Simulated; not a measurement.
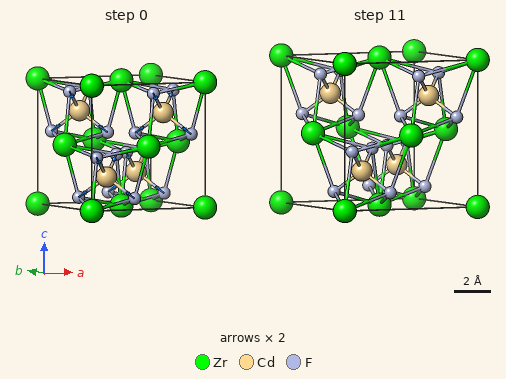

The structure of solid ZrCdF$_{4}$ (a generated structure, set up in F-43m) (coarse preliminary run) before (left) and after (right) a relaxation, at one scale. The blue arrows give the displacements (the part carried along by the change of the cell is left out), magnified 2 times.

The picture is a ball-and-stick view of the conventional cell (4 times the calculation's cell), seen from a free direction. Lengths and directions refer to the drawn axes.

Computed with DFT PBE, scalar-relativistic, plane waves, PAW.

Input
```yaml
crystal:
  lattice:
    - [0.0, 3.49662438, 3.49662438]
    - [3.49662438, 0.0, 3.49662438]
    - [3.49662438, 3.49662438, 0.0]
  atoms:
    - { symbol: Zr, position: [0.0, 0.0, 0.0] }
    - { symbol: Cd, position: [0.75, 0.75, 0.75] }
    - { symbol: F, position: [0.58307642, 0.58307642, 0.58307642] }
    - { symbol: F, position: [0.58307642, 0.58307642, 0.25077074] }
    - { symbol: F, position: [0.58307642, 0.25077074, 0.58307642] }
    - { symbol: F, position: [0.25077074, 0.58307642, 0.58307642] }
basis:
  ecutwfc: 420
kpoints:
  mp_grid: { grid: [4, 4, 4] }
hamiltonian:
  xc: pbe
scf:
  occupations: { method: gaussian, width: 0.1 }
  lower_state_search: "off"
output:
  forces: true
  stress: true
  eigenvalues: true
relax:
  adjacent_minimum: "off"
  f_tol: 0.04
  max_steps: 70
  cell: { stress_tol: 0.4 }
```

Run as
```bash
dft run input.yaml --threads 1 --pin off --max-ram 2048MiB --backend cpu --events-out ev --progress --plain --runs-dir out
```

### Summarise the run.

After 8 accepted moves (11 points after the start) the energy has fallen by 11.620 eV per cell of the calculation. The largest force component goes from 11 to 0.0025 eV/Å. The pressure goes from 59.72 to 0.31 GPa. At 3 points the geometry stayed and the basis and grid were re-selected for the new cell (energy shift of 0.688 eV per cell of the calculation at most each time). The largest moves relative to the cell, 0.34 Å, are those of F3, F4, F5 and F6. F3 goes along [1 −1 1]. Cd and Zr stay in place. The drawn cell changes as follows: a = b = c 6.993 → 8.206 Å (+17.3 %); the volume changes by +61.6 %. Some distances before and after: Zr1–Cd2 3.028 → 3.553 Å, Zr1–F3 3.029 → 3.456 Å, Cd2–F3 2.022 → 2.032 Å. The space group stays F-43m (No. 216). Cost: 47 s on 1 thread of Arm Neoverse V1, on a shared host, peak memory 0.37 GiB.
